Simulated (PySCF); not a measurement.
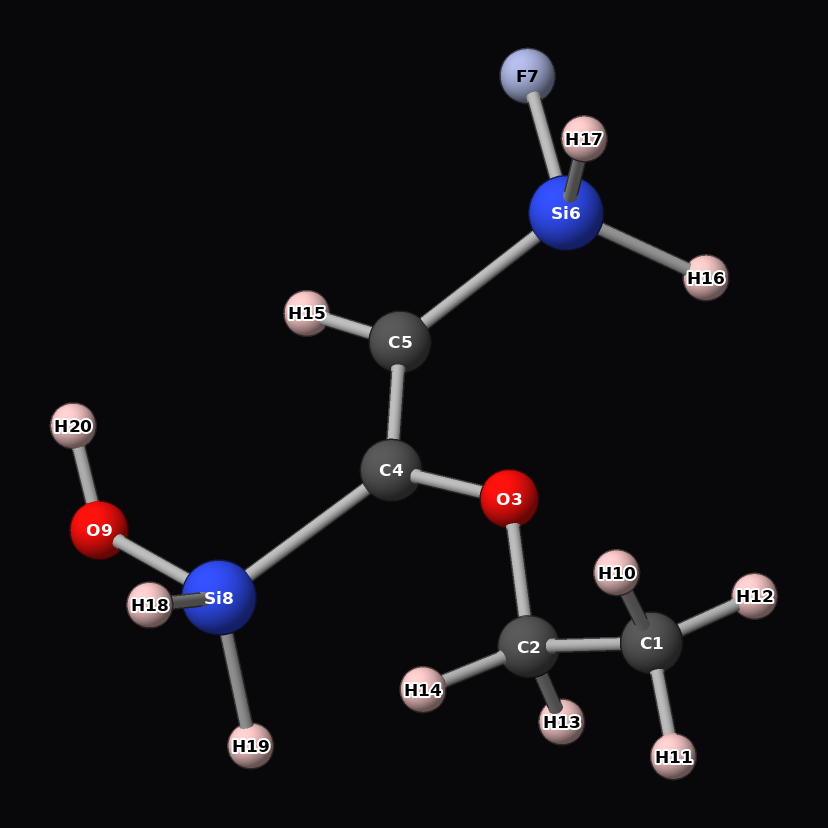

The questions are on Mulliken charges. The geometry was computed by an optimisation with GFN2-xTB. No frequency run is at hand to confirm it as a minimum. Level of theory: PBE0/pcSseg-1, gas phase (PySCF 2.14.0).

Which atom carries the highest charge (most positive or least negative)?

Answer. Si6 (0.97 e).

And the lowest?

Answer. O9 (−0.55 e).

List the Mulliken charges.

```csv
atom,value (e)
C1,−0.26
C2,−0.03
O3,−0.48
C4,−0.07
C5,−0.50
Si6,0.97
F7,−0.45
Si8,0.83
O9,−0.55
H10,0.12
H11,0.12
H12,0.13
H13,0.12
H14,0.13
H15,0.12
H16,−0.13
H17,−0.13
H18,−0.11
H19,−0.10
H20,0.25
```

Mulliken values depend strongly on the basis set and can even reverse the polarity of a bond. The geometry is semi-empirical. Around Si such bond lengths and angles can be off by a tenth of an ångström or more and by several degrees, and values that hang on the shape move with them.

The PBE0/pcSseg-1 NMR shielding run behind this (20 atoms in its input) took 41 s of wall time on one thread of Arm Neoverse V1, with a peak memory of 0.94 GiB. The host was shared with other jobs.
